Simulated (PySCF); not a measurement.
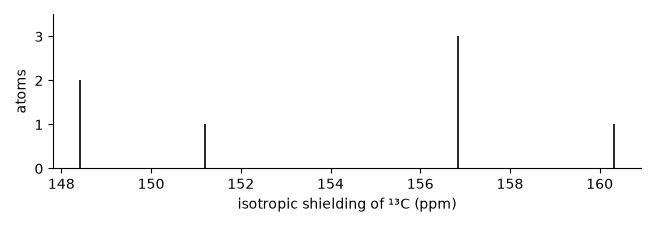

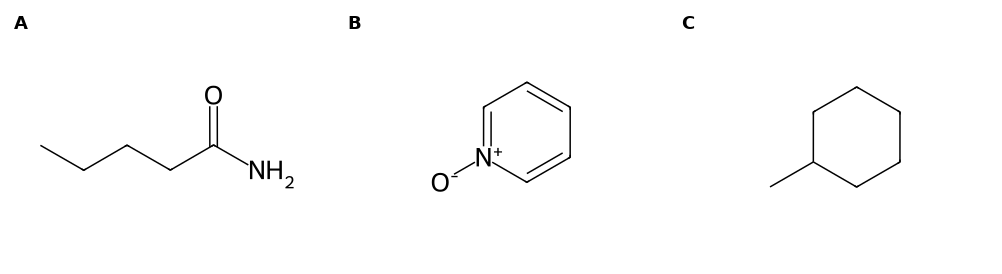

The sticks are computed shieldings of one of the molecules, for one fixed geometry (PBE0-D3(BJ)/def2-SVP) without averaging over rotations. Low shielding means a high chemical shift. Method: GIAO ωB97X-D/pcSseg-1 NMR shielding, non-relativistic, IEF-PCM chloroform (PySCF 2.14.0).

Which molecule gives this pattern?

Answer. C, `CC1CCCCC1`. Its 7 C atoms give lines at 148.4 (2 atoms), 151.2, 156.8 (3 atoms), 160.3 ppm.

Run times: 3 timed runs behind this (wB97X-D/pcSseg-1 NMR shielding; inputs of 12 to 21 atoms) needed 17 to 33 s of wall time each, on one thread (processor not recorded).
